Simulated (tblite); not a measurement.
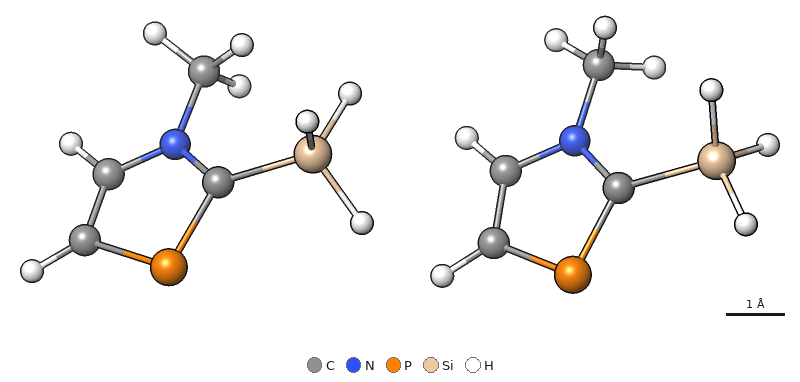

Two geometries of C4H8NPSi, drawn at one scale. One is the start of a relaxation, the other its converged end. A ball-and-stick model, seen at a tilt.

Method: GFN2-xTB geometry optimisation, gas phase (tblite 0.8.0). 

Which geometry has the lower energy?

The right one is the relaxed one. The atom that moves furthest after the best rigid fit is an H atom (1.04 Å). Largest moves by element: H 1.04 Å, P 0.31 Å, C 0.24 Å, Si 0.19 Å, N 0.06 Å. Near-neighbour distances that change, for instance: C–P 1.934 → 1.754 Å, C–H 1.124 → 1.077 Å, C–N 1.478 → 1.438 Å, C–Si 1.834 → 1.874 Å. Among the angles between lasting bonds that change: C–C–P 103.0° → 111.4°, C–C–H 119.7° → 126.9°, N–C–C 120.1° → 113.6°. Among other motions, torsion angles change about C–Si by about 45°, C–N by about 35°. After 86 geometry steps the energy has fallen by 16.5 kcal/mol.
